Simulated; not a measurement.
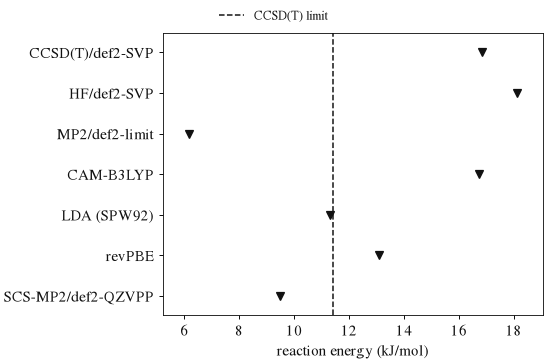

Electronic reaction energy of HfBrClF₂ ([F][Hf]([F])([Cl])[Br]) + HI (I) → HfIClF₂ ([F][Hf]([F])([Cl])[I]) + HBr (Br) (SMILES in brackets) at several levels (functionals in def2-TZVPP unless a basis is named), isolated molecules at PBE0-D4 triple-zeta geometries, minima by their frequencies, no zero-point or thermal terms. The line is frozen-core CCSD(T) at the basis limit (MP2 extrapolated from triple and quadruple zeta, plus CCSD(T) less MP2 in a smaller set). The distance of CCSD(T)/def2-SVP, HF/def2-SVP and SCS-MP2/def2-QZVPP to the limit includes basis error. Core potentials past Kr.

Q: What range do the values span, the line included?

A: From 6.2 kJ/mol (MP2/def2-limit) to 18.1 kJ/mol (HF/def2-SVP).

Q: Which level comes closest to the line (CCSD(T) limit), and which misses most?

A: Closest LDA (SPW92) (11.3 kJ/mol), against 11.4 kJ/mol; farthest HF/def2-SVP (18.1 kJ/mol).

Note: no scalar relativity up to krypton; outer-core shells are correlated without core-valence functions, which makes the correlated values less sure; spin-orbit coupling is left out, and with I and Hf it can shift these values.
